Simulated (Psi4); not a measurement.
## Run report: PH3O, single-point calculation

System: PH3O, multiplicity 3, SMILES O=[PH3].
Method: DSD-PBEP86/def2-TZVPP, UKS (Psi4 1.11).

The geometry is that of the parent species in another charge or spin state. The geometry comes from this level: GFN2-xTB.

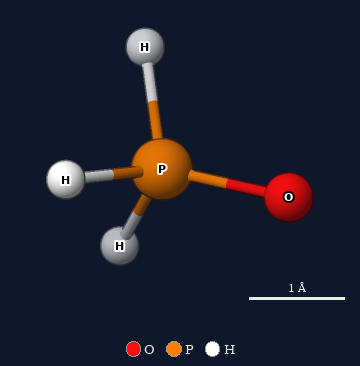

Fig. 1: The input geometry (ball-and-stick view, seen at a tilt).

**Input file (run.py)**
```python
import psi4

psi4.set_memory(1600000000)
psi4.set_num_threads(1)
psi4.set_output_file('output.dat', False)

m = psi4.geometry("""
0 3
O     -1.381960    -0.328270     0.532950
P     -0.058510    -0.014650     0.022530
H      0.807060     0.564860     0.939400
H      0.663660    -1.098320    -0.454890
H     -0.030250     0.876380    -1.039990
units angstrom
symmetry c1
no_reorient
no_com
""")

options = {'reference': 'uks', 'puream': True, 'e_convergence': 1e-09, 'd_convergence': 1e-08, 'scf_type': 'pk', 'dft_radial_points': 99, 'dft_spherical_points': 590, 'num_frozen_docc': 6, 'maxiter': 200}
psi4.set_options(options)

energy_value, wavefunction = psi4.energy("dsd-pbep86/def2-TZVPP", molecule=m, return_wfn=True)
print('E =', round(energy_value, 9))
for k, v in sorted(psi4.core.scalar_variables().items()):
    print(f'{k:45s} {v:18.10f}')
```

Run as:
```bash
python run.py
```

**Log**
```
Psi4 1.11 release

   => Loading Basis Set <=

    Name: DEF2-TZVPP
    Role: ORBITAL
    Keyword: BASIS

         ---------------------------------------------------------
                                   SCF
                              UKS Reference
                        1 Threads,   1525 MiB Core
         ---------------------------------------------------------

  ==> Geometry <==

    Molecular point group: c1
    Full point group: C1

    Geometry (in Angstrom), charge = 0, multiplicity = 3:

       Center              X                  Y                   Z               Mass
    ------------   -----------------  -----------------  -----------------  -----------------
         O           -1.381960000000    -0.328270000000     0.532950000000    15.994914619570
         P           -0.058510000000    -0.014650000000     0.022530000000    30.973761998420
         H            0.807060000000     0.564860000000     0.939400000000     1.007825032230
         H            0.663660000000    -1.098320000000    -0.454890000000     1.007825032230
         H           -0.030250000000     0.876380000000    -1.039990000000     1.007825032230

  Running in c1 symmetry.

  Rotational constants: A =      3.54124  B =      0.41978  C =      0.41969 [cm^-1]
  Rotational constants: A = 106163.74817  B =  12584.57998  C =  12581.90375 [MHz]
  Nuclear repulsion =   66.903001425581039

  Charge       = 0
  Multiplicity = 3
  Electrons    = 26
  Nalpha       = 14
  Nbeta        = 12

  ==> Algorithm <==

  SCF Algorithm Type is PK.
  DIIS enabled.
  MOM disabled.
  Fractional occupation disabled.
  Guess Type is SAD.
  Energy threshold   = 1.00e-09
  Density threshold  = 1.00e-08
  Integral threshold = 1.00e-12

  ==> Primary Basis <==

  Basis Set: DEF2-TZVPP
    Blend: DEF2-TZVPP
    Number of shells: 43
    Number of basis functions: 115
    Number of Cartesian functions: 129
    Spherical Harmonics?: true
    Max angular momentum: 3

  ==> DFT Potential <==

   => LibXC <=

    Version 7.1.2

   => Composite Functional: DSD-PBEP86 <=

    DSD-PBEP86 SCS Double Hybrid XC Functional (not dispersion corrected)

    Deriv               =              1
    GGA                 =           TRUE
    Meta                =          FALSE

    Exchange Hybrid     =           TRUE
    MP2 Hybrid          =           TRUE

   => Exchange Functionals <=

    0.2800     XC_GGA_X_PBE

   => Exact (HF) Exchange <=

    0.7200               HF

   => Correlation Functionals <=

    0.4400     XC_GGA_C_P86

   => MP2 Correlation <=

    MP2 SCS Hybrid      =           TRUE
    MP2 OS Alpha        =       0.510000
    MP2 SS Alpha        =       0.360000

   => LibXC Density Thresholds  <==

    XC_GGA_C_P86:  1.00E-15
    XC_GGA_X_PBE:  1.00E-15

   => Molecular Quadrature <=

    Radial Scheme          =       TREUTLER
    Pruning Scheme         =           NONE
    Nuclear Scheme         =       TREUTLER

    Blocking Scheme        =         OCTREE
    BS radius alpha        =              1
    Pruning alpha          =              1
    Radial Points          =             99
    Spherical Points       =            590
    Total Points           =         279815
    Total Blocks           =           2079
    Max Points             =            256
    Max Functions          =            115
    Weights Tolerance      =       1.00E-15

  ==> Integral Setup <==

  Using in-core PK algorithm.
   Calculation information:
      Number of atoms:                   5
      Number of AO shells:              43
      Number of primitives:             71
      Number of atomic orbitals:       129
      Number of basis functions:       115

      Integral cutoff                 1.00e-12
      Number of threads:                 1

  Performing in-core PK
  Using 44495570 doubles for integral storage.
  We computed 438319 shell quartets total.
  Whereas there are 447931 unique shell quartets.

  ==> DiskJK: Disk-Based J/K Matrices <==

    J tasked:                  Yes
    K tasked:                  Yes
    wK tasked:                  No
    Memory [MiB]:             1029
    Schwarz Cutoff:          1E-12

  Cached 12.5% of DFT collocation blocks in 0.100 [GiB].

  Minimum eigenvalue in the overlap matrix is 2.4803637459E-03.
  Reciprocal condition number of the overlap matrix is 4.5504648114E-04.
    Using symmetric orthogonalization.

  ==> Pre-Iterations <==

  SCF Guess: Superposition of Atomic Densities via on-the-fly atomic UHF (no occupation information).

   -------------------------
    Irrep   Nso     Nmo
   -------------------------
     A        115     115
   -------------------------
    Total     115     115
   -------------------------

  ==> Iterations <==

                        Total Energy        Delta E     RMS |[F,P]|

   @UKS iter SAD:  -417.54804177868607   -4.17548e+02   0.00000e+00
   @UKS iter   1:  -417.41977729341914    1.28264e-01   4.50651e-03 ADIIS/DIIS
   @UKS iter   2:  -417.41848394630318    1.29335e-03   5.38777e-03 ADIIS/DIIS
   @UKS iter   3:  -417.56857740332237   -1.50093e-01   6.84482e-04 ADIIS/DIIS
   @UKS iter   4:  -417.57887444649418   -1.02970e-02   4.09802e-04 ADIIS/DIIS
   @UKS iter   5:  -417.58341706691789   -4.54262e-03   1.52819e-04 ADIIS/DIIS
   @UKS iter   6:  -417.58445984559171   -1.04278e-03   5.98852e-05 DIIS
   @UKS iter   7:  -417.58458892561697   -1.29080e-04   3.11565e-05 DIIS
   @UKS iter   8:  -417.58462045992809   -3.15343e-05   9.21746e-06 DIIS
   @UKS iter   9:  -417.58462404595548   -3.58603e-06   3.46828e-06 DIIS
   @UKS iter  10:  -417.58462479690809   -7.50953e-07   1.83494e-06 DIIS
   @UKS iter  11:  -417.58462513964844   -3.42740e-07   1.14905e-06 DIIS
   @UKS iter  12:  -417.58462533028478   -1.90636e-07   4.59315e-07 DIIS
   @UKS iter  13:  -417.58462535478128   -2.44965e-08   1.72977e-07 DIIS
   @UKS iter  14:  -417.58462535571527   -9.33994e-10   4.74091e-08 DIIS
   @UKS iter  15:  -417.58462535581720   -1.01920e-10   2.19212e-08 DIIS
   @UKS iter  16:  -417.58462535585051   -3.33102e-11   1.61003e-08 DIIS
   @UKS iter  17:  -417.58462535587688   -2.63753e-11   1.10091e-08 DIIS
   @UKS iter  18:  -417.58462535589354   -1.66551e-11   7.55759e-09 DIIS
  Energy and wave function converged.

  ==> Post-Iterations <==

   Electrons on quadrature grid:
      Nalpha   =   14.0000003223 ; deviation = 3.223e-07
      Nbeta    =   11.9999999804 ; deviation = -1.957e-08
      Ntotal   =   26.0000003028 ; deviation = 3.028e-07

   @Spin Contamination Metric:   7.526883489E-03
   @S^2 Expected:                2.000000000E+00
   @S^2 Observed:                2.007526883E+00
   @S   Expected:                1.000000000E+00
   @S   Observed:                1.000000000E+00

    Orbital Energies [Eh]
    ---------------------

    Alpha Occupied:

       1A    -79.000602     2A    -20.167925     3A     -7.226907
       4A     -5.214851     5A     -5.210909     6A     -5.210469
       7A     -1.379209     8A     -0.823727     9A     -0.680536
      10A     -0.641839    11A     -0.618636    12A     -0.509947
      13A     -0.476647    14A     -0.132875

    Alpha Virtual:

      15A      0.092686    16A      0.113252    17A      0.121807
      18A      0.223072    19A      0.228518    20A      0.300170
      21A      0.344459    22A      0.352616    23A      0.379365
      24A      0.381908    25A      0.393066    26A      0.486861
      27A      0.530026    28A      0.575970    29A      0.597308
      30A      0.680306    31A      0.684922    32A      0.770531
      33A      0.806220    34A      0.894788    35A      0.905026
      36A      0.911860    37A      0.993777    38A      1.004613
      39A      1.072836    40A      1.208494    41A      1.210731
      42A      1.265125    43A      1.387110    44A      1.392733
      45A      1.501609    46A      1.555795    47A      1.562431
      48A      1.659979    49A      1.666540    50A      1.687864
      51A      1.698252    52A      1.729424    53A      1.772507
      54A      1.820791    55A      1.830807    56A      1.852164
      57A      2.127553    58A      2.134088    59A      2.136846
      60A      2.262805    61A      2.294199    62A      2.343509
      63A      2.794031    64A      2.815209    65A      2.896557
      66A      2.917468    67A      2.962620    68A      3.037392
      69A      3.306063    70A      3.397487    71A      3.411479
      72A      3.517589    73A      3.523520    74A      3.636865
      75A      3.742093    76A      3.787415    77A      3.795126
      78A      3.903215    79A      3.924555    80A      4.015249
      81A      4.034314    82A      4.066797    83A      4.104992
      84A      4.105386    85A      4.138727    86A      4.196418
      87A      4.210265    88A      4.282433    89A      4.422968
      90A      4.423600    91A      4.683417    92A      4.901732
      93A      4.915589    94A      5.298725    95A      5.304789
      96A      5.420167    97A      5.440452    98A      5.536771
      99A      5.555051   100A      5.780738   101A      6.256982
     102A      6.263198   103A      6.533228   104A      6.533518
     105A      6.806269   106A      6.841661   107A      6.874456
     108A      7.144499   109A      7.165901   110A      7.190929
     111A      8.231861   112A      8.237007   113A      8.880466
     114A     17.820111   115A     44.375929

    Beta Occupied:

       1A    -78.999926     2A    -20.130255     3A     -7.225211
       4A     -5.210793     5A     -5.209657     6A     -5.209163
       7A     -1.249003     8A     -0.779534     9A     -0.590875
      10A     -0.587331    11A     -0.527286    12A     -0.456415

    Beta Virtual:

      13A     -0.098280    14A      0.092333    15A      0.103920
      16A      0.137150    17A      0.154470    18A      0.232208
      19A      0.235262    20A      0.353045    21A      0.375972
      22A      0.380881    23A      0.412473    24A      0.413667
      25A      0.428810    26A      0.505608    27A      0.550062
      28A      0.609652    29A      0.639003    30A      0.707592
      31A      0.710931    32A      0.796984    33A      0.812040
      34A      0.922985    35A      0.924693    36A      0.928041
      37A      1.016208    38A      1.021240    39A      1.091161
      40A      1.215662    41A      1.219321    42A      1.290173
      43A      1.403854    44A      1.406806    45A      1.519367
      46A      1.591055    47A      1.591183    48A      1.668367
      49A      1.673225    50A      1.717342    51A      1.719855
      52A      1.742376    53A      1.789866    54A      1.867237
      55A      1.868524    56A      1.872632    57A      2.148663
      58A      2.149486    59A      2.158757    60A      2.309365
      61A      2.321089    62A      2.368573    63A      2.821628
      64A      2.823431    65A      2.908261    66A      2.980184
      67A      3.007832    68A      3.071798    69A      3.313255
      70A      3.413471    71A      3.418035    72A      3.526268
      73A      3.530391    74A      3.651025    75A      3.755716
      76A      3.793084    77A      3.797615    78A      3.919727
      79A      3.928548    80A      4.031408    81A      4.040866
      82A      4.072021    83A      4.110698    84A      4.110797
      85A      4.151386    86A      4.204855    87A      4.213657
      88A      4.292268    89A      4.427418    90A      4.428099
      91A      4.690607    92A      4.908126    93A      4.917404
      94A      5.359281    95A      5.366608    96A      5.465182
      97A      5.467874    98A      5.584409    99A      5.587690
     100A      5.811697   101A      6.268403   102A      6.269262
     103A      6.619411   104A      6.624413   105A      6.858960
     106A      6.865549   107A      6.888510   108A      7.180738
     109A      7.199676   110A      7.200008   111A      8.235258
     112A      8.240479   113A      8.887034   114A     17.824241
     115A     44.402849

    Final Occupation by Irrep:
              A
    DOCC [    12 ]
    SOCC [     2 ]
    NA   [    14 ]
    NB   [    12 ]

  @UKS Final Energy:  -417.58462535589354

   => Energetics <=

    Nuclear Repulsion Energy =             66.9030014255810386
    One-Electron Energy =                -708.8462798038344772
    Two-Electron Energy =                 233.7257274616058851
    DFT Exchange-Correlation Energy =      -9.3670744392459291
    Empirical Dispersion Energy =           0.0000000000000000
    VV10 Nonlocal Energy =                  0.0000000000000000
    Total Energy =                       -417.5846253558935359

  UHF NO Occupations:
  HONO-2 :   12  A 1.9984260
  HONO-1 :   13  A 1.0000000
  HONO-0 :   14  A 1.0000000
  LUNO+0 :   15  A 0.0015740
  LUNO+1 :   16  A 0.0008190
  LUNO+2 :   17  A 0.0007730
  LUNO+3 :   18  A 0.0003343

Computation Completed

Properties will be evaluated at   0.000000,   0.000000,   0.000000 [a0]

Properties computed using the SCF density matrix

 Multipole Moments:

 ------------------------------------------------------------------------------------
     Multipole            Electronic (a.u.)      Nuclear  (a.u.)        Total (a.u.)
 ------------------------------------------------------------------------------------

 L = 1.  Multiply by 2.5417464519 to convert [e a0] to [Debye]
 Dipole X            :         20.1174669          -19.8286317            0.2888352
 Dipole Y            :          4.8800276           -4.7299656            0.1500620
 Dipole Z            :         -7.7509904            7.6459642           -0.1050262
 Magnitude           :                                                    0.3420159

 ------------------------------------------------------------------------------------

	total time  =         24 seconds =       0.40 minutes

   => Loading Basis Set <=

    Name: (DEF2-TZVPP AUX)
    Role: RIFIT
    Keyword: DF_BASIS_MP2

	 --------------------------------------------------------
	                          DF-MP2
	      2nd-Order Density-Fitted Moller-Plesset Theory
	              UMP2 Wavefunction,   1 Threads

	 --------------------------------------------------------

	 --------------------------------------------------------
	                 NBF =   115, NAUX =   289
	 --------------------------------------------------------
	   CLASS    FOCC     OCC    AOCC    AVIR     VIR    FVIR
	   ALPHA       6      14       8     101     101       0
	    BETA       6      12       6     103     103       0
	 --------------------------------------------------------

	-----------------------------------------------------------
	 ==================> DF-MP2 Energies <====================
	-----------------------------------------------------------
	 Reference Energy          =    -417.5846253558935359 [Eh]
	 Singles Energy            =      -0.0000000000000000 [Eh]
	 Same-Spin Energy          =      -0.0943400898050473 [Eh]
	 Opposite-Spin Energy      =      -0.3102979651689010 [Eh]
	 Correlation Energy        =      -0.4046380549739482 [Eh]
	 Total Energy              =    -417.9892634108674656 [Eh]
	-----------------------------------------------------------
	 ================> DF-SCS-MP2 Energies <==================
	-----------------------------------------------------------
	 SCS Same-Spin Scale       =       0.3600000000000000 [-]
	 SCS Opposite-Spin Scale   =       0.5100000000000000 [-]
	 SCS Same-Spin Energy      =      -0.0339624323298170 [Eh]
	 SCS Opposite-Spin Energy  =      -0.1582519622361395 [Eh]
	 SCS Correlation Energy    =      -0.4038042548043635 [Eh]
	 SCS Total Energy          =    -417.9884296106978923 [Eh]
	-----------------------------------------------------------

    DSD-PBEP86 Energy Summary
    -------------------------
    DFT Reference Energy                  =  -417.5846253558935359
    Scaled MP2 Correlation                =    -0.1922143945659565
    @Final double-hybrid DFT total energy =  -417.7768397504594873

	total time  =          0 seconds =       0.00 minutes
```

**Standard output**
```
E = -417.77683975
CURRENT ENERGY                                   -417.7768397505
CURRENT REFERENCE ENERGY                         -417.5846253559
DD SOLVATION ENERGY                                 0.0000000000
DFT FUNCTIONAL TOTAL ENERGY                      -417.5846253559
DFT TOTAL ENERGY                                 -417.7768397505
DFT VV10 ENERGY                                     0.0000000000
DFT XC ENERGY                                      -9.3670744392
DOUBLE-HYBRID CORRECTION ENERGY                    -0.1922143946
DSD-PBEP86 DOUBLE-HYBRID CORRECTION ENERGY         -0.1922143946
DSD-PBEP86 TOTAL ENERGY                          -417.7768397505
GRID ELECTRONS ALPHA                               14.0000003223
GRID ELECTRONS BETA                                11.9999999804
GRID ELECTRONS TOTAL                               26.0000003028
NUCLEAR REPULSION ENERGY                           66.9030014256
ONE-ELECTRON ENERGY                              -708.8462798038
PCM POLARIZATION ENERGY                             0.0000000000
PE ENERGY                                           0.0000000000
SCF ITERATION ENERGY                             -417.5846253559
SCF ITERATIONS                                     18.0000000000
SCF TOTAL ENERGY                                 -417.5846253559
TWO-ELECTRON ENERGY                               233.7257274616
XC GRID RADIAL POINTS                              99.0000000000
XC GRID SPHERICAL POINTS                          590.0000000000
XC GRID TOTAL POINTS                           279815.0000000000
```

**Key numbers**

- outcome: converged
- total energy: −417.776840 hartree
- SCF energy: −417.584625 hartree
- basis functions: 115
- ⟨S²⟩: 2.008
- hardware: 1 thread of Intel Xeon (Granite Rapids), 192 GiB of memory available, shared host
- wall time: 25 s
- peak memory: 0.67 GiB
